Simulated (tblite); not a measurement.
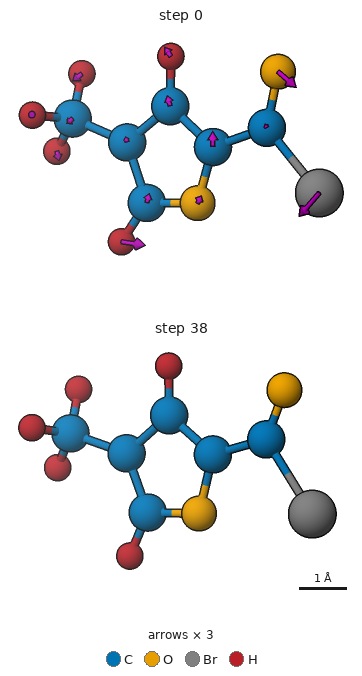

The structure of C6H5BrO2 before (top) and after (bottom) a relaxation, at one scale. The purple arrows give the displacements, 3 times their true length.

The picture is a ball-and-stick view, seen at a tilt.

The calculation used tblite, GFN2-xTB geometry optimisation, gas phase. 

> Describe what moved and what it gained.

After 38 geometry steps the energy has fallen by 0.507 eV. The Br atom moves most after the best rigid fit: 0.26 Å. Largest moves by element: Br 0.26 Å, H 0.21 Å, O 0.20 Å, C 0.12 Å. Near-neighbour distances that change, for instance: C–O 1.267 → 1.188 Å, Br–C 1.918 → 1.972 Å, C–O 1.304 → 1.349 Å, C–H 1.134 → 1.090 Å. Among the angles between lasting bonds that change: O–C–H 129.0° → 117.4°, C–C–H 121.7° → 131.0°, C–C–O 122.2° → 129.1°. Cost: 0.28 s on 1 thread of Arm Neoverse V1, on a shared host.
